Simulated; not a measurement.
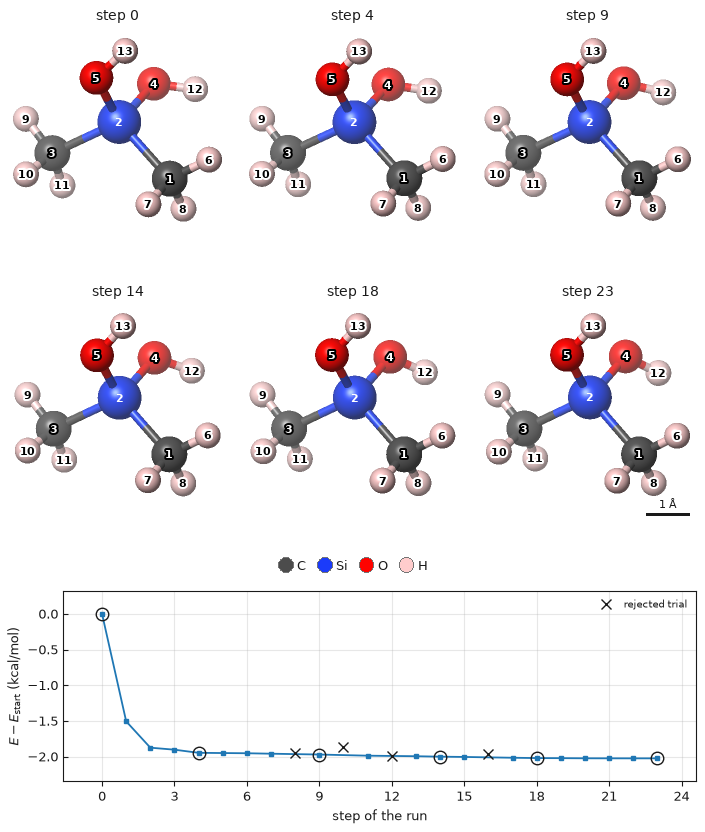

Frames of a relaxation of C2H8O2Si, marked on the history of the run. A ball-and-stick model, seen from a free direction.

The start comes from PBE-D4/def2-SVP.

These are results of RKS PBE0-D4/def2-TZVP, not measurements. Settings: force threshold 0.005 eV/Å; at most 150 steps.

Describe the path.

The atom that moves furthest after the best rigid fit is H12 (0.35 Å). Largest moves by element: H 0.35 Å, O 0.19 Å, C 0.05 Å, Si 0.04 Å. Some distances before and after: Si2–O5 1.685 → 1.644 Å, Si2–O4 1.690 → 1.654 Å, C1–Si2 1.887 → 1.866 Å, C1–H6 1.111 → 1.094 Å. Bond angles that change, for instance: O4–Si2–O5 110.0° → 106.7°, Si2–O4–H12 114.4° → 117.4°, C3–Si2–O4 109.0° → 111.7°. Among other motions, groups turn about Si2–O4 by about 40°. The energy falls by 2.02 kcal/mol in 19 accepted moves (23 points after the start). Largest force component: 0.85 eV/Å at the start, 0.0018 eV/Å at the end. The line search rejected the trial steps at points 8, 10, 12, 16 of the run, counted from 0. Cost: 75 s on 4 threads of Arm Neoverse V2, on a shared host. From step 0 to 4: H12 moves most (0.06 Å), energy −1.95 kcal/mol. From step 4 to 9: H12 moves most (0.05 Å), energy −0.02 kcal/mol. From step 9 to 14: H12 moves most (0.09 Å), energy −0.03 kcal/mol. From step 14 to 18: H12 moves most (0.09 Å), energy −0.02 kcal/mol. From step 18 to 23: H12 moves most (0.06 Å), energy 0.00 kcal/mol.

| step | E − E(0), kcal/mol | largest force component, eV/Å | note |
| --- | --- | --- | --- |
| 0 | 0.00 | 0.8507 |  |
| 1 | -1.51 | 0.4822 |  |
| 2 | -1.87 | 0.0862 |  |
| 3 | -1.90 | 0.0524 |  |
| 4 | -1.95 | 0.0547 |  |
| 5 | -1.95 | 0.0205 |  |
| 6 | -1.95 | 0.0178 |  |
| 7 | -1.96 | 0.0142 |  |
| 8 | -1.96 | 0.2861 | rejected |
| 9 | -1.97 | 0.0331 |  |
| 10 | -1.87 | 0.7072 | rejected |
| 11 | -1.99 | 0.0407 |  |
| 12 | -1.98 | 0.2556 | rejected |
| 13 | -1.99 | 0.0359 |  |
| 14 | -2.00 | 0.0602 |  |
| 15 | -2.00 | 0.1508 |  |
| 16 | -1.96 | 0.0908 | rejected |
| 17 | -2.02 | 0.0254 |  |
| 18 | -2.02 | 0.0082 |  |
| 19 | -2.02 | 0.0911 |  |
| 20 | -2.02 | 0.0181 |  |
| 21 | -2.02 | 0.0010 |  |
| 22 | -2.02 | 0.0056 |  |
| 23 | -2.02 | 0.0018 |  |
